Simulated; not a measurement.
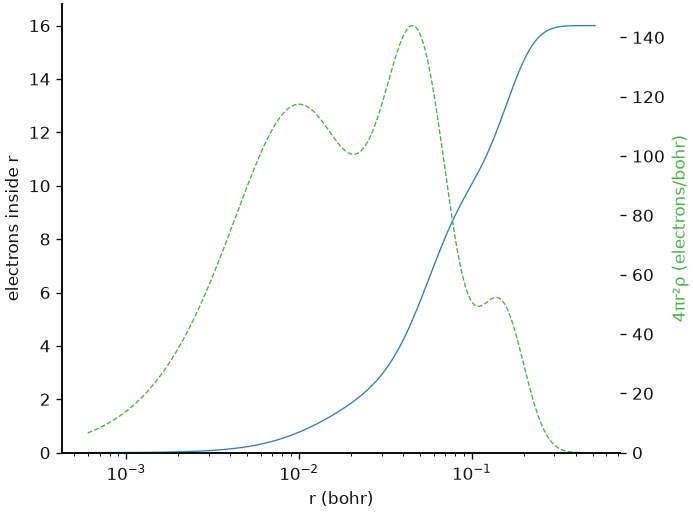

Po⁶⁸⁺ (Z = 84, 16 electrons); electrons: [Ne] 3s2 3p4 (high spin). Theory: scalar-relativistic Kohn-Sham, PBE, spin-polarised, spherical densities, point nucleus (computed with the in-house radial solver).

The plot shows the number of electrons inside radius r (solid) and the radial density 4πr²ρ (dashed).

Read the plot.

The count levels off at 16 electrons. Half of them lie within 0.0694 bohr, 90 % within 0.191 bohr and 99 % within 0.279 bohr. The radial density has minima at 0.0207 and 0.109 bohr, where the count stands at 1.9 and 10.5; these part the shells that the density resolves.

Timing: the run behind this took 0.16 s of wall time on one thread (processor not recorded).
